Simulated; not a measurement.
# Single-point calculation, with input and output: Nb$_{3}$B$_{2}$

The run: single-point calculation of Nb$_{3}$B$_{2}$ (10 atoms in the cell). Method and program: DFT PBE, scalar-relativistic, plane waves, PAW, no spin polarisation.

The structure was made by a generator, so it may or may not be a known phase. Figures and captions count atoms from 1; the log counts them from 0 in places.

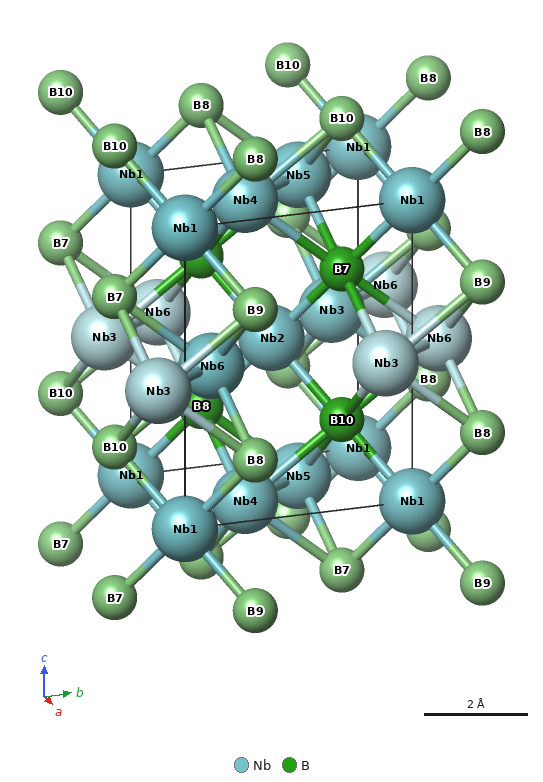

Fig. 1: The input geometry (ball-and-stick view of the cell of the calculation, seen slightly off an axis; neighbours outside the cell are drawn fainter; atoms are numbered from 1 in the order of the input). Near neighbours in the crystal (not all of them lie inside the picture): Nb has 4 B at 2.12 Å; Nb has 4 B at 2.47 Å and 1 Nb at 2.54 Å; B has 6 Nb at 2.12 to 2.47 Å.

## Input
```yaml
crystal:
  lattice:
    - [2.1154700028, -2.1154700028, -4.1398052839]
    - [2.1154700028, -2.1154700028, 4.1398052839]
    - [-4.2309400057, -4.2309400057, 0.0]
  atoms:
    - { symbol: Nb, position: [1.0, 0.0, 1.0] }
    - { symbol: Nb, position: [0.5, 0.5, 0.5] }
    - { symbol: Nb, position: [0.1534798324, 0.8465201676, 0.5] }
    - { symbol: Nb, position: [0.6534798324, 0.3465201676, 0.0] }
    - { symbol: Nb, position: [0.3465201676, 0.6534798324, 1.0] }
    - { symbol: Nb, position: [0.8465201676, 0.1534798324, 0.5] }
    - { symbol: B, position: [0.75, 0.75, 0.75] }
    - { symbol: B, position: [0.25, 0.25, 0.25] }
    - { symbol: B, position: [0.25, 0.25, 0.75] }
    - { symbol: B, position: [0.75, 0.75, 0.25] }
basis:
  ecutwfc: 420
kpoints:
  mp_grid: { grid: [4, 4, 4] }
hamiltonian:
  xc: pbe
scf:
  occupations: { method: gaussian, width: 0.2 }
  lower_state_search: "off"
output:
  forces: true
  stress: true
  eigenvalues: true
```

Command:
```bash
dft run input.yaml --threads 1 --pin off --max-ram 2560MiB --backend cpu --events-out ev --progress --plain --runs-dir out
```

## Output
```
Engine: dft, x86_64-unknown-linux-gnu
Pseudopotentials: kind: paw
Pseudopotential: Nb, paw, valence charge 13, recommended cutoff 420 eV (normal), Nb.paw
Pseudopotential: B, paw, valence charge 3, recommended cutoff 420 eV (normal), B.paw
Functional definition: PBE
  parameter kappa = 0.804
  parameter beta = 0.06672455060314922
  exchange = pbe_x(kappa = kappa, mu = beta*pi^2/3)
  correlation = pbe_c(beta = beta)
Crystal: 10 atoms, lattice volume = 148.212 Å³
Basis set: ecut = 420 eV, 2887 PW (Γ), exchange–correlation on 72×72×80 points (8 copies of the dense FFT grid, shifted against one another)
Bands: 55, of which v1, the nominal top of the filled ones, is band 45 counted from 1 (44 counted from 0)
Symmetry: 16 space group operations
Space group: I4/mmm (ITA 139), of the structure as read, at distance tolerance 5.3e-5 Å
k-points: 21 of 64
Non-local potential: Nb, projectors of the file, l = 0: 3, l = 1: 2, l = 2: 2, l = 3: 1
Non-local potential: B, projectors of the file, l = 0: 2, l = 1: 2, l = 2: 1
PAW form: soft (Blöchl's): semilocal exchange-correlation on the pseudo side does not see the compensation charge
PAW one-centre angular grid: Nb, 590 points (default); XC on 64 Gauss nodes
PAW one-centre angular grid: B, 110 points (default); XC on 64 Gauss nodes
Initial density: superposition of atomic densities (neutral atoms: chi_scale 0, normalization atom), corrected by the library's trained network
Initial wavefunctions: pseudopotential atomic-orbital guess
Functional: x = pbe(κ = 0.804, μ = 0.2195149727645171), c = pbe(β = 0.06672455060314922)
SCF iter   1: F=—  HF=-27935.472428 eV  |F-HF|=—  |Δ(HF+E_count)|=         —  Δρ=8.86e-3  dr2=1.47e-1  ethr=1.77e-3  ⟨swp⟩=4.5  Hψ=4321  notcnv=0
preconditioner: auto → Kerker (q_TF=auto, 2.511 Å⁻¹)  [metal: Δε(μ)=0.028 eV  Ē_g=4.717 eV  σ=0.200 eV  W_gap=0.08  n_scr=40 (ndim 8)  ℏωp=19.8 eV  f_vac=0.000  D(μ)=5.01/eV (n_scr^D=36)]
SCF iter   2: F=—  HF=-27935.445109 eV  |F-HF|=—  |Δ(HF+E_count)|=   2.73e-2  Δρ=4.67e-3  dr2=3.47e-2  ethr=1.63e-4  ⟨swp⟩=1.8  Hψ=1488  notcnv=0
SCF iter   3: F=—  HF=-27935.437965 eV  |F-HF|=—  |Δ(HF+E_count)|=   7.14e-3  Δρ=8.33e-4  dr2=8.67e-4  ethr=3.85e-5  ⟨swp⟩=2.0  Hψ=1532  notcnv=0
SCF iter   4: F=—  HF=-27935.437935 eV  |F-HF|=—  |Δ(HF+E_count)|=   3.03e-5  Δρ=1.50e-4  dr2=2.68e-5  ethr=9.64e-7  ⟨swp⟩=2.2  Hψ=1668  notcnv=0
SCF iter   5: F=—  HF=-27935.438047 eV  |F-HF|=—  |Δ(HF+E_count)|=   1.13e-4  Δρ=2.42e-5  dr2=1.03e-6  ethr=2.98e-8  ⟨swp⟩=2.1  Hψ=1585  notcnv=0
SCF iter   6: F=-27935.438047 eV  HF=-27935.438047 eV  |F-HF|=1.36e-9  |Δ(HF+E_count)|=   1.19e-7  Δρ=5.42e-6  dr2=3.60e-8  ethr=1.11e-10  ⟨swp⟩=9.6  Hψ=4661  notcnv=0
SCF 1 converged in 6 iterations: F = -27935.438047 eV  dr2 = 3.60e-8
  greatest PAW one-centre occupation: 0.998 electrons in one spin orbital (limit 2), on the Nb atom at site 1 (counted from 0), in its partial waves of l = 0
SCF converged after 6 iterations
Free energy (F): -27935.438047 eV
Harris-Foulkes:  -27935.438047 eV  (|F-HF|=1.36e-9)
Internal energy: -27935.336175 eV  (E = F + TS)
E sigma→0 (E₀):  -27935.387111 eV
Entropy (-TS):   -0.101872 eV (-10.187 meV/atom)
Fermi energy:    14.537355 eV
--- Per-component energies (eV) ---
  E_band       = -575.132058
  E_kinetic    = 2551.222777
  E_local      = -5101.118248  (includes V_loc(G=0)·N_el)
  E_nonlocal   = 766.117173
  E_hartree    = 1644.933181
  E_xc         = -1178.887365
  E_vxc        = -1426.424019  (∫ρ·V_xc dr)
  E_paw        = -18753.923812  (= ΣΔE_a)
  E_vpaw       = -654.789729  (= ΣTr[D̂ρ^β])
  E_aug_tail   = 0.000033  (compensation charges beyond the density's cutoff)
  E_ewald      = -7863.679914
  E_smearing   = -0.101872  (= −TS)
  E_closure    = -0.000000  (closes the sum)
  Σ components = -27935.438047   (vs F -27935.438047, Δ=0.00e0)
--- Forces (eV/Å), atoms counted from 1 ---
  atom   1  Nb    -0.00000000    -0.00000000     0.00000000
  atom   2  Nb    -0.00000000    -0.00000000     0.00000000
  atom   3  Nb     0.00000000    -0.00000000     0.04074404
  atom   4  Nb     0.00000000    -0.00000000     0.04074404
  atom   5  Nb     0.00000000     0.00000000    -0.04074404
  atom   6  Nb    -0.00000000     0.00000000    -0.04074404
  atom   7  B      0.00000000     0.00000000     0.00000000
  atom   8  B      0.00000000     0.00000000     0.00000000
  atom   9  B     -0.00000000     0.00000000     0.00000000
  atom  10  B     -0.00000000     0.00000000     0.00000000
  max |Σ_I F_I| component: 6.94e-18 eV/Å
--- Stress (GPa, compression-positive) ---
        0.223842       0.082542       0.000000
        0.082542       0.223842       0.000000
        0.000000       0.000000      -0.141023
  P = ⅓ Tr σ = 0.1022 GPa (1.022 kbar)
--- Band table (eV; the first three rows and the last of 21) ---
  k-point 0: bands = ["-40.3995", "-40.3827", "-40.1993", "-40.1876", "-39.3603", "-39.3559", "-17.0689", "-17.0430", "-16.5656", "-16.3899", "-16.3672", "-16.3656", "-16.3253", "-16.2916", "-16.2901", "-16.1733", "-16.0564", "-16.0431", "-15.6568", "-15.6539", "-15.6309", "-15.6053", "-15.3034", "-15.2706", "5.7003", "8.0818", "8.7936", "9.0143", "9.5145", "10.4996", "11.2927", "11.2955", "11.6316", "11.7494", "11.8706", "12.3869", "12.5058", "12.6209", "12.7707", "12.8668", "13.2519", "13.8387", "13.8730", "13.9448", "14.1821", "14.1851", "15.4601", "15.9475", "16.1914", "16.6130", "16.9062", "16.9655", "17.1196", "17.1220", "17.3621"]
  k-point 1: bands = ["-40.3969", "-40.3851", "-40.1976", "-40.1893", "-39.3599", "-39.3567", "-17.0692", "-17.0504", "-16.5187", "-16.3859", "-16.3717", "-16.3687", "-16.3201", "-16.2952", "-16.2881", "-16.2098", "-16.0412", "-16.0268", "-15.6718", "-15.6511", "-15.6348", "-15.6292", "-15.2971", "-15.2742", "5.9997", "7.9715", "8.1556", "8.6457", "9.9056", "10.8036", "11.2286", "11.5254", "11.6122", "11.6839", "12.1051", "12.1228", "12.2569", "12.6581", "12.8285", "12.9900", "13.6348", "13.6454", "14.0884", "14.1979", "14.2595", "14.5013", "15.4250", "15.4557", "15.7654", "16.2960", "16.9469", "16.9551", "17.0051", "17.2674", "17.5226"]
  k-point 2: bands = ["-40.3909", "-40.3909", "-40.1935", "-40.1935", "-39.3585", "-39.3585", "-17.0636", "-17.0636", "-16.4239", "-16.4239", "-16.3769", "-16.3769", "-16.3077", "-16.3077", "-16.2625", "-16.2625", "-16.0212", "-16.0212", "-15.6702", "-15.6702", "-15.6435", "-15.6435", "-15.2844", "-15.2844", "6.8195", "6.8195", "8.3669", "8.3669", "10.1924", "10.1924", "11.6090", "11.6090", "11.9776", "11.9776", "12.0535", "12.0535", "12.2798", "12.2798", "12.9664", "12.9664", "14.0023", "14.0023", "14.2138", "14.2138", "14.3674", "14.3674", "15.1878", "15.1878", "15.7872", "15.7872", "16.5992", "16.5992", "17.7053", "17.7053", "18.1070"]
  k-point 20: bands = ["-40.3763", "-40.3763", "-40.2062", "-40.2062", "-39.3611", "-39.3611", "-17.0404", "-17.0404", "-16.5330", "-16.5330", "-16.3995", "-16.3995", "-16.2769", "-16.2769", "-16.1721", "-16.1721", "-16.0170", "-16.0170", "-15.6764", "-15.6764", "-15.6161", "-15.6161", "-15.3193", "-15.3193", "7.3180", "7.3180", "8.2068", "8.2068", "10.5341", "10.5341", "10.6575", "10.6575", "11.8612", "11.8612", "11.9149", "11.9149", "12.6535", "12.6535", "12.7006", "12.7006", "13.4877", "13.4877", "13.6911", "13.6911", "15.6358", "15.6358", "16.0858", "16.0858", "16.1192", "16.1192", "16.7657", "16.7657", "16.8375", "16.8375", "17.2490"]
```

## Results in brief

```csv
quantity,value
outcome,converged
space group (tolerance 0.01 Å),I4/mmm (139)
electrons treated,90
free energy,−27935.4380 eV
Fermi energy,14.537 eV
gap on the k-point mesh,none (metallic)
pressure,0.10 GPa
largest force (length of the vector),0.041 eV/Å
hardware,"1 thread of Intel Xeon (Granite Rapids), 128 GiB of memory available, shared host"
wall time,4 s
peak memory,0.49 GiB
```
